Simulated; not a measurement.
Run report: WSe, single-point calculation

WSe (Fm-3m, 2 atoms in the cell), computed with DFT PBE+U, scalar-relativistic, plane waves, PAW, Ueff = 6 eV on W d.

The structure was built on a prototype by a generator; it need not be a known phase. The run did not end well. It belongs to a series of runs on one base structure; here: large parallel starting moments. Figures and captions count atoms from 1; the log counts them from 0 in places.

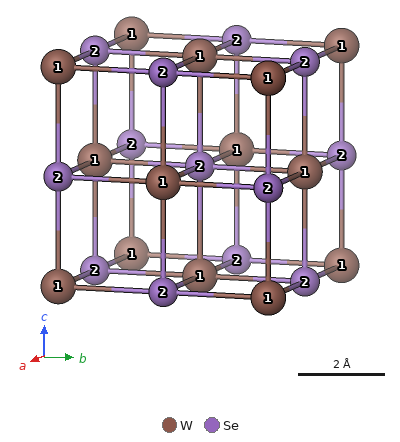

Fig. 1: The input geometry (ball-and-stick view of the cell 4 times as large as that of the calculation, set on its symmetry axes, seen slightly off an axis; atoms are numbered from 1 in the order of the input). Near neighbours in the crystal (not all of them lie inside the picture): W has 6 Se at 2.62 Å; Se has 6 W at 2.62 Å.

**Outcome**

| quantity | value |
| --- | --- |
| outcome | stopped at the time limit |
| space group (tolerance 0.01 Å) | Fm-3m (225) |
| hardware | 1 thread of Intel Xeon @ 2.70GHz, 189 GiB of memory available, shared host |
| wall time | 4.2 min |
| peak memory | 1.3 GiB |

**What went wrong**

The run was cut off by its time limit, so the output is incomplete. The electronic state found may not be the lowest one.

**Input**
```yaml
crystal:
  lattice:
    - [0.0, 2.6155649628, 2.6155649628]
    - [2.6155649628, 0.0, 2.6155649628]
    - [2.6155649628, 2.6155649628, 0.0]
  atoms:
    - { symbol: W, position: [0.0, 0.0, 0.0], spin: 2.5 }
    - { symbol: Se, position: [0.5, 0.5, 0.5] }
basis:
  ecutwfc: 420
kpoints:
  mp_grid: { grid: [14, 14, 14] }
hamiltonian:
  xc: pbe
  hubbard: { sites: [{ species: W, l: d, u_eff: 6.0 }] }
scf:
  occupations: { method: gaussian, width: 0.05 }
output:
  forces: true
  stress: true
  eigenvalues: true
  populations: true
magnetization:
  spin_polarized: true
```

Command:
```bash
dft run input.yaml --threads 1 --pin off --max-ram 2560MiB --backend cpu --events-out ev --progress --plain --runs-dir out
```

**Output**
```
W: projections on atomic orbitals take those of the free atom [Kr 4d10 4f14] 5s2 5p6 5d4 6s2, of charge +0.00 (hamiltonian.pseudopotentials.projection_atoms); the dataset's partial waves leave at most 6.5e-5 of an orbital's norm unspanned inside its sphere
Se: projections on atomic orbitals take those of the free atom [Ar] 3d10 4s2 4p4, of charge +0.00 (hamiltonian.pseudopotentials.projection_atoms); the dataset's partial waves leave at most 2.3e-6 of an orbital's norm unspanned inside its sphere
Engine: dft, x86_64-unknown-linux-gnu
Pseudopotentials: kind: paw
Pseudopotential: W, paw, valence charge 14, recommended cutoff 420 eV (normal), W.paw
Pseudopotential: Se, paw, valence charge 16, recommended cutoff 420 eV (normal), Se.paw
Functional definition: PBE
  parameter kappa = 0.804
  parameter beta = 0.06672455060314922
  exchange = pbe_x(kappa = kappa, mu = beta*pi^2/3)
  correlation = pbe_c(beta = beta)
Crystal: 2 atoms, lattice volume = 35.787 Å³
Basis set: ecut = 420 eV, 725 PW (Γ), exchange–correlation on 50×50×50 points (8 copies of the dense FFT grid, shifted against one another)
Bands: 21, of which v1, the nominal top of the filled ones, is band 15 counted from 1 (14 counted from 0)
Symmetry: 48 space group operations
Space group: Fm-3m (ITA 225), of the structure as read, at distance tolerance 3.3e-5 Å
Magnetic group: BNS 225.116 (UNI 1618), of the structure as read, at distance tolerance 3.3e-5 Å
k-points: 104 of 2744
Non-local potential: W, projectors of the file, l = 0: 3, l = 1: 2, l = 2: 2, l = 3: 1
Non-local potential: Se, projectors of the file, l = 0: 2, l = 1: 2, l = 2: 3, l = 3: 1
PAW form: soft (Blöchl's): semilocal exchange-correlation on the pseudo side does not see the compensation charge
PAW one-centre angular grid: W, 590 points (default); XC on 64 Gauss nodes
PAW one-centre angular grid: Se, 590 points (default); XC on 64 Gauss nodes
Initial density: superposition of atomic densities (chi_scale 0.1, normalization cell)
Starting moments: Σ|m| = 2.5 μB on 1 of 2 sites
Initial wavefunctions: pseudopotential atomic-orbital guess
Functional: x = pbe(κ = 0.804, μ = 0.2195149727645171), c = pbe(β = 0.06672455060314922)
iter 1 solved again at ethr=3.29e-4 eV; its pass at ethr=3.10e-3 eV (dr2=9.86e-2 eV) is discarded
SCF iter   1: F=—  HF=-15845.318195 eV  |F-HF|=—  |Δ(HF+E_count)|=         —  Δρ=4.48e-2 (↑4.27e-2 ↓4.48e-2)  dr2=9.87e-2  dr2_m=5.84e-1  M=3.417 μB ∫|m|=3.476 μB  β_m=1.00  ethr=3.29e-4  ⟨swp⟩=1.0  Hψ=26985  notcnv=0
preconditioner: auto → Kerker (q_TF=auto, 2.649 Å⁻¹)  [metal: Δε(μ)=0.011 eV  Ē_g=10.709 eV  σ=0.050 eV  W_gap=0.12  n_scr=14 (ndim 8)  ℏωp=21.5 eV  f_vac=0.000  D(μ)=1.08/eV (n_scr^D=8)]
spin=Collinear: Kerker preconditioning applied to the charge; magnetization (m = ρ↑ − ρ↓) channel mixes plain (no charge-response kernel on spin).
SCF iter   2: F=—  HF=-15846.499027 eV  |F-HF|=—  |Δ(HF+E_count)|=    1.18e0  Δρ=1.33e-2 (↑1.33e-2 ↓1.15e-2)  dr2=9.51e-2  dr2_m=2.06e-2  M=3.674 μB ∫|m|=3.796 μB  β_m=1.00  ethr=3.29e-4  ⟨swp⟩=3.0  Hψ=9802  notcnv=0
SCF iter   3: F=—  HF=-15846.799009 eV  |F-HF|=—  |Δ(HF+E_count)|=   3.00e-1  Δρ=9.19e-3 (↑9.19e-3 ↓7.42e-3)  dr2=7.60e-2  dr2_m=2.32e-3  M=3.738 μB ∫|m|=3.885 μB  β_m=1.00  ethr=3.17e-4  ⟨swp⟩=2.0  Hψ=6777  notcnv=0  defer=100
SCF iter   4: F=—  HF=-15846.932179 eV  |F-HF|=—  |Δ(HF+E_count)|=   1.33e-1  Δρ=2.24e-3 (↑2.24e-3 ↓1.58e-3)  dr2=3.26e-3  dr2_m=2.90e-4  M=3.770 μB ∫|m|=3.920 μB  β_m=1.00  ethr=2.53e-4  ⟨swp⟩=2.2  Hψ=6685  notcnv=0  defer=100
SCF iter   5: F=—  HF=-15847.005804 eV  |F-HF|=—  |Δ(HF+E_count)|=   7.36e-2  Δρ=1.68e-3 (↑1.61e-3 ↓1.68e-3)  dr2=2.48e-3  dr2_m=2.87e-4  M=3.810 μB ∫|m|=3.959 μB  β_m=1.00  ethr=1.09e-5  ⟨swp⟩=1.7  Hψ=5301  notcnv=0  defer=100
SCF iter   6: F=—  HF=-15847.045410 eV  |F-HF|=—  |Δ(HF+E_count)|=   3.96e-2  Δρ=6.21e-4 (↑5.53e-4 ↓6.21e-4)  dr2=6.28e-5  dr2_m=7.93e-5  M=3.833 μB ∫|m|=3.984 μB  β_m=1.00  ethr=8.27e-6  ⟨swp⟩=2.3  Hψ=8058  notcnv=0  defer=99
SCF iter   7: F=—  HF=-15847.065991 eV  |F-HF|=—  |Δ(HF+E_count)|=   2.06e-2  Δρ=6.17e-4 (↑6.17e-4 ↓4.39e-4)  dr2=6.47e-5  dr2_m=7.50e-5  M=3.854 μB ∫|m|=4.004 μB  β_m=0.30  ethr=2.09e-7  ⟨swp⟩=2.0  Hψ=7525  notcnv=0  defer=99
Mixer restart at iter 7: flushing history
spin-set hold released at iteration 7 (site moments contracting): the magnetisation degrees of freedom join the quasi-Newton model from the next iteration; the mixer history was flushed
SCF iter   8: F=—  HF=-15847.077169 eV  |F-HF|=—  |Δ(HF+E_count)|=   1.12e-2  Δρ=7.65e-4 (↑7.65e-4 ↓4.31e-4)  dr2=1.56e-4  dr2_m=9.93e-5  M=3.861 μB ∫|m|=4.013 μB  β_m=0.65  ethr=2.09e-7  ⟨swp⟩=2.1  Hψ=7407  notcnv=0  defer=98
SCF iter   9: F=—  HF=-15847.089758 eV  |F-HF|=—  |Δ(HF+E_count)|=   1.26e-2  Δρ=7.26e-4 (↑7.26e-4 ↓4.00e-4)  dr2=2.75e-4  dr2_m=6.03e-5  M=3.890 μB ∫|m|=4.045 μB  β_m=0.82  ethr=2.09e-7  ⟨swp⟩=2.7  Hψ=8298  notcnv=0  defer=98
SCF iter  10: F=—  HF=-15847.090187 eV  |F-HF|=—  |Δ(HF+E_count)|=   4.28e-4  Δρ=3.29e-4 (↑3.29e-4 ↓2.34e-4)  dr2=5.97e-5  dr2_m=1.29e-5  M=3.909 μB ∫|m|=4.065 μB  β_m=0.91  ethr=2.09e-7  ⟨swp⟩=2.0  Hψ=7557  notcnv=0  defer=98
SCF iter  11: F=—  HF=-15847.090335 eV  |F-HF|=—  |Δ(HF+E_count)|=   1.48e-4  Δρ=1.08e-4 (↑8.43e-5 ↓1.08e-4)  dr2=1.57e-5  dr2_m=5.90e-7  M=3.921 μB ∫|m|=4.078 μB  β_m=0.83  ethr=1.99e-7  ⟨swp⟩=2.0  Hψ=7218  notcnv=0  defer=98
SCF iter  12: F=—  HF=-15847.090331 eV  |F-HF|=—  |Δ(HF+E_count)|=   4.38e-6  Δρ=4.06e-5 (↑4.06e-5 ↓3.96e-5)  dr2=1.38e-6  dr2_m=1.87e-7  M=3.923 μB ∫|m|=4.081 μB  β_m=0.92  ethr=5.24e-8  ⟨swp⟩=2.0  Hψ=7229  notcnv=0  defer=98
SCF iter  13: F=—  HF=-15847.090332 eV  |F-HF|=—  |Δ(HF+E_count)|=   1.05e-6  Δρ=1.57e-5 (↑1.57e-5 ↓1.25e-5)  dr2=2.94e-7  dr2_m=1.22e-8  M=3.922 μB ∫|m|=4.080 μB  β_m=0.96  ethr=4.60e-9  ⟨swp⟩=2.0  Hψ=7199  notcnv=0  defer=98
iter 14 did not close the SCF: its close was put off for a magnetic moment that had not settled (scf_convergence_deferred on its scf_iter line)
SCF iter  14: F=-15847.090332 eV  HF=-15847.090332 eV  |F-HF|=4.27e-8  |Δ(HF+E_count)|=   1.00e-7  Δρ=7.04e-6 (↑7.04e-6 ↓5.43e-6)  dr2=1.01e-8  dr2_m=8.83e-9  M=3.922 μB ∫|m|=4.080 μB  β_m=0.98  ethr=3.33e-10  ⟨swp⟩=3.5  Hψ=15697  notcnv=0
SCF iter  15: F=-15847.090332 eV  HF=-15847.090332 eV  |F-HF|=2.30e-9  |Δ(HF+E_count)|=   6.77e-8  Δρ=1.74e-6 (↑1.74e-6 ↓1.53e-6)  dr2=2.43e-9  dr2_m=4.26e-10  M=3.922 μB ∫|m|=4.080 μB  ethr=3.38e-11  ⟨swp⟩=1.9  Hψ=13058  notcnv=0
SCF 1 converged in 15 iterations: F = -15847.090332 eV  dr2 = 2.43e-9
  greatest PAW one-centre occupation: 1.000 electrons in one spin orbital (limit 2), on the Se atom at site 1 (counted from 0), in its partial waves of l = 2
Symmetry: 16 space group operations
k-points: 244 of 2744
Initial density: read from a saved state, or passed on in memory by an earlier SCF of this step, an earlier step, the calling program or the single point that the run made first
Starting moments: Σ|m| = 2.5 μB on 1 of 2 sites; this step starts from the density that it was given
SCF iter   1: F=—  HF=-15846.423583 eV  |F-HF|=—  |Δ(HF+E_count)|=         —  Δρ=3.08e-2 (↑3.08e-2 ↓3.22e-3)  dr2=2.16e-1  dr2_m=8.12e-2  M=3.720 μB ∫|m|=3.757 μB  ethr=3.33e-6  ⟨swp⟩=1.0  Hψ=79340  notcnv=0
preconditioner: auto → Kerker (q_TF=auto, 2.649 Å⁻¹)  [metal: Δε(μ)=0.018 eV  Ē_g=11.822 eV  σ=0.050 eV  W_gap=0.19  n_scr=14 (ndim 8)  ℏωp=21.5 eV  f_vac=0.000  D(μ)=0.55/eV (n_scr^D=0)]
spin=Collinear: Kerker preconditioning applied to the charge; magnetization (m = ρ↑ − ρ↓) channel mixes plain (no charge-response kernel on spin).
SCF iter   2: F=—  HF=-15847.022323 eV  |F-HF|=—  |Δ(HF+E_count)|=         —  Δρ=8.20e-3 (↑8.20e-3 ↓1.44e-3)  dr2=2.39e-2  dr2_m=4.96e-3  M=3.797 μB ∫|m|=3.914 μB  ethr=3.33e-6  ⟨swp⟩=1.0  Hψ=56596  notcnv=0
SCF iter   3: F=—  HF=-15847.090013 eV  |F-HF|=—  |Δ(HF+E_count)|=   6.77e-2  Δρ=1.29e-3 (↑1.29e-3 ↓6.60e-4)  dr2=1.58e-3  dr2_m=1.23e-4  M=3.889 μB ∫|m|=4.047 μB  ethr=3.33e-6  ⟨swp⟩=1.0  Hψ=32860  notcnv=0
SCF iter   4: F=—  HF=-15847.090326 eV  |F-HF|=—  |Δ(HF+E_count)|=   3.14e-4  Δρ=5.16e-5 (↑5.16e-5 ↓4.84e-5)  dr2=9.86e-7  dr2_m=4.87e-7  M=3.924 μB ∫|m|=4.082 μB  ethr=3.33e-6  ⟨swp⟩=1.0  Hψ=24411  notcnv=0
SCF iter   5: F=-15847.090332 eV  HF=-15847.090332 eV  |F-HF|=9.13e-10  |Δ(HF+E_count)|=   5.37e-6  Δρ=2.94e-6 (↑2.94e-6 ↓1.90e-6)  dr2=2.22e-9  dr2_m=1.20e-9  M=3.922 μB ∫|m|=4.080 μB  ethr=3.33e-10  ⟨swp⟩=1.6  Hψ=26777  notcnv=0
iter 6 did not close the SCF: its close was put off until two iterations running show no level that it waits for move by more than its bar (scf_convergence_deferred on its scf_iter line)
SCF iter   6: F=-15847.090332 eV  HF=-15847.090332 eV  |F-HF|=9.50e-10  |Δ(HF+E_count)|=  1.49e-10  Δρ=2.96e-6 (↑2.96e-6 ↓1.92e-6)  dr2=2.24e-9  dr2_m=1.22e-9  M=3.922 μB ∫|m|=4.080 μB  ethr=7.40e-12  ⟨swp⟩=1.0  Hψ=36429  notcnv=0
SCF iter   7: F=-15847.090332 eV  HF=-15847.090332 eV  |F-HF|=7.53e-10  |Δ(HF+E_count)|=   5.09e-9  Δρ=4.62e-7 (↑3.57e-7 ↓4.62e-7)  dr2=2.04e-10  dr2_m=1.87e-11  M=3.922 μB ∫|m|=4.080 μB  ethr=7.40e-12  ⟨swp⟩=1.0  Hψ=29467  notcnv=0
SCF 2 converged in 7 iterations: F = -15847.090332 eV  dr2 = 2.04e-10
SCF iter   1: F=—  HF=-15846.447370 eV  |F-HF|=—  |Δ(HF+E_count)|=         —  Δρ=3.12e-2 (↑3.12e-2 ↓3.11e-3)  dr2=2.26e-1  dr2_m=8.29e-2  M=3.728 μB ∫|m|=3.765 μB  ethr=3.33e-6  ⟨swp⟩=1.0  Hψ=79367  notcnv=0
preconditioner: auto → Kerker (q_TF=auto, 2.649 Å⁻¹)  [metal: Δε(μ)=0.009 eV  Ē_g=11.827 eV  σ=0.050 eV  W_gap=0.10  n_scr=14 (ndim 8)  ℏωp=21.5 eV  f_vac=0.000  D(μ)=0.48/eV (n_scr^D=0)]
spin=Collinear: Kerker preconditioning applied to the charge; magnetization (m = ρ↑ − ρ↓) channel mixes plain (no charge-response kernel on spin).
SCF iter   2: F=—  HF=-15847.085712 eV  |F-HF|=—  |Δ(HF+E_count)|=         —  Δρ=3.92e-3 (↑3.92e-3 ↓9.56e-4)  dr2=7.41e-3  dr2_m=1.22e-3  M=3.865 μB ∫|m|=4.013 μB  ethr=3.33e-6  ⟨swp⟩=1.0  Hψ=52821  notcnv=0
SCF iter   3: F=—  HF=-15847.090137 eV  |F-HF|=—  |Δ(HF+E_count)|=   4.43e-3  Δρ=4.46e-4 (↑4.46e-4 ↓1.40e-4)  dr2=1.11e-4  dr2_m=1.68e-5  M=3.911 μB ∫|m|=4.067 μB  ethr=3.33e-6  ⟨swp⟩=1.0  Hψ=25560  notcnv=0
SCF iter   4: F=—  HF=-15847.090332 eV  |F-HF|=—  |Δ(HF+E_count)|=   1.95e-4  Δρ=1.36e-5 (↑1.36e-5 ↓3.47e-6)  dr2=4.50e-8  dr2_m=1.79e-8  M=3.922 μB ∫|m|=4.080 μB  ethr=3.33e-10  ⟨swp⟩=2.4  Hψ=30030  notcnv=0
```
